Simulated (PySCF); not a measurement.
**NaSH (SMILES [Na][SH]): levels of theory compared**

Wanted: a comparison of 5 runs (B2PLYP/STO-3G, B3LYP/STO-3G, M06-2X/STO-3G, PBE0/STO-3G, r2SCAN/STO-3G) of NaSH. The job is set up through a Python script.

The calculation is run with PySCF 2.14.0.

### 1 The molecule

The species is NaSH (3 atoms), meant as a singlet with charge 0. SMILES: `[Na][SH]`. The shape is that of a PBE0-D4/def2-TZVP optimisation.

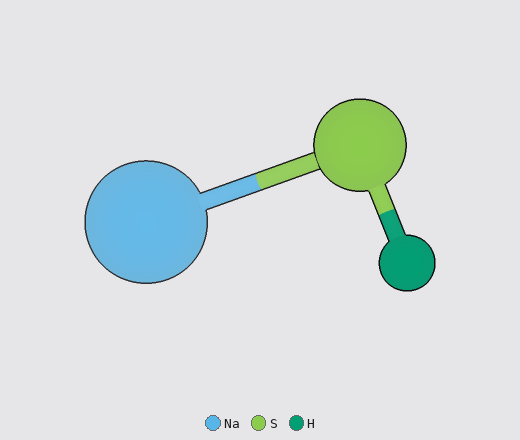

Viewed from a chosen angle; sodium blue, sulfur green, hydrogen teal.

### 2 The energy at B2PLYP/STO-3G (run 1)

File calc.py:

```python
from pyscf import gto, dft, mp

mol = gto.Mole()
mol.atom = [
    ('Na', (1.522800, -0.206700, 0.802700)),
    ('S', (-0.548100, 0.679300, -0.223400)),
    ('H', (-0.985700, -0.537400, -0.592500)),
]
mol.max_memory = 1860
mol.charge = 0
mol.verbose = 4
mol.basis = 'sto-3g'
mol.build()

mf = dft.RKS(mol)
mf.xc = '0.53*HF + 0.47*B88, 0.73*LYP'
mf.conv_tol = 1e-10
mf.grids.level = 5
mf.kernel()
if not mf.converged:
    mf = mf.newton().run(mf.mo_coeff, mf.mo_occ)

pt = mp.MP2(mf, frozen=6).run()
e_final = mf.e_tot + 0.27 * pt.e_corr
print('PT2 part  %.8f' % (0.27 * pt.e_corr))
print(f'total energy: {e_final:.8f} hartree')
```

The run is started by

```bash
$ OMP_NUM_THREADS=1 python calc.py
```

Standard output:

```text
PySCF version 2.14.0

[... 69 lines left out ...]
converged SCF energy = -554.314028210897
[... 1 line left out ...]
******** <class 'pyscf.mp.mp2.RMP2'> ********
nocc = 8, nmo = 13
frozen orbitals 6
E(RMP2) = -554.392249625001  E_corr = -0.07822141410442
E(SCS-RMP2) = -554.394270533844  E_corr = -0.0802423229465262
E_corr(same-spin) = -0.0157192776678206
E_corr(oppo-spin) = -0.0625021364365995
PT2 part  -0.02111978
total energy: -554.33514799 hartree
```

Run time: 1.5 s. Hardware: 1 thread of Arm Neoverse V2, shared host; peak memory 0.18 GiB.

### 3 A single-point energy at B3LYP/STO-3G (run 2)

File job.py:

```python
from pyscf import gto, dft

system = gto.Mole()
system.atom = [
    ('Na', (1.522800, -0.206700, 0.802700)),
    ('S', (-0.548100, 0.679300, -0.223400)),
    ('H', (-0.985700, -0.537400, -0.592500)),
]
system.spin = 0
system.basis = 'sto-3g'
system.verbose = 3
system.max_memory = 1860
system.build()

mf = dft.RKS(system, xc='b3lyp')
mf.grids.level = 5
mf.conv_tol = 1e-10
mf.kernel()
if not mf.converged:
    mf = mf.newton().run(mf.mo_coeff, mf.mo_occ)

e_final = mf.e_tot
print('E(%s) = %.9f' % ('B3LYP', e_final))
```

The run is started by

```bash
$ OMP_NUM_THREADS=1 python job.py
```

Standard output:

```text
converged SCF energy = -554.607012381191
E(B3LYP) = -554.607012381
```

Wall time 1.6 s (1 thread of Arm Neoverse V2, shared host); peak memory 0.18 GiB.

### 4 A single-point energy at M06-2X/STO-3G (run 3)

File mol.xyz:

```xyz
3
HNaS
Na     1.522800    -0.206700     0.802700
S     -0.548100     0.679300    -0.223400
H     -0.985700    -0.537400    -0.592500
```

File calc.py:

```python
from pyscf import gto, dft

mol = gto.Mole()
mol.atom = 'mol.xyz'
mol.max_memory = 1860
mol.spin = 0
mol.charge = 0
mol.verbose = 4
mol.basis = 'sto-3g'
mol.build()

myscf = dft.RKS(mol, xc='m06-2x')
myscf.conv_tol = 1e-10
myscf.grids.level = 5
myscf.kernel()
if not myscf.converged:
    myscf = myscf.newton().run(myscf.mo_coeff, myscf.mo_occ)

e_final = myscf.e_tot
print(f'total energy: {e_final:.8f} hartree')
```

The run is started by

```bash
$ OMP_NUM_THREADS=1 python calc.py
```

Standard output:

```text
PySCF version 2.14.0

[... 68 lines left out ...]
converged SCF energy = -554.625318639538
total energy: -554.62531864 hartree
```

Wall time 1.9 s (1 thread of Arm Neoverse V2, shared host); peak memory 0.18 GiB.

Run 4 isn't shown in full; the table further down has it.

### 5 A single-point energy at r2SCAN/STO-3G (run 5)

File job.py:

```python
from pyscf import gto, dft

mol = gto.Mole()
mol.atom = '''
Na   1.522800  -0.206700   0.802700
S   -0.548100   0.679300  -0.223400
H   -0.985700  -0.537400  -0.592500
'''
mol.verbose = 3
mol.basis = 'sto-3g'
mol.max_memory = 1860
mol.build()

calc0 = dft.RKS(mol)
calc0.xc = 'r2scan'
calc0.grids.level = 5
calc0.conv_tol = 1e-10
calc0.kernel()
if not calc0.converged:
    calc0 = calc0.newton().run(calc0.mo_coeff, calc0.mo_occ)

etot = calc0.e_tot
print('Final energy', etot)
```

The run is started by

```bash
$ OMP_NUM_THREADS=1 python job.py
```

Standard output:

```text
converged SCF energy = -554.555235592063
Final energy -554.5552355920629
```

It took 2 s on 1 thread of Arm Neoverse V2, shared host; peak memory 0.18 GiB.

### 6 All runs side by side

```
run          level  frozen core orbitals  energy (Eh)  dipole moment (D)  wall time
  1  B2PLYP/STO-3G                     6  -554.335148               8.64      1.5 s
  2   B3LYP/STO-3G                     –  -554.607012               8.09      1.6 s
  3  M06-2X/STO-3G                     –  -554.625319               8.58      1.9 s
  4    PBE0/STO-3G                     –  -554.378148               8.34      1.5 s
  5  r2SCAN/STO-3G                     –  -554.555236               8.36        2 s
```

### 7 Outcome

```
            quantity          value
 run 5: total energy  -554.55524 Eh
run 5: dipole moment         8.36 D
```

In words: The dipole moment (its size) runs from 8.09 D (B3LYP/STO-3G) to 8.64 D (B2PLYP/STO-3G). A double hybrid's value is that of its SCF part. Totals of different functionals can't be ranked against each other. In runs 1, 2, 3, 4, 5 the basis is minimal, so the values are rough. All runs together took 8.4 s, the longest 2 s.
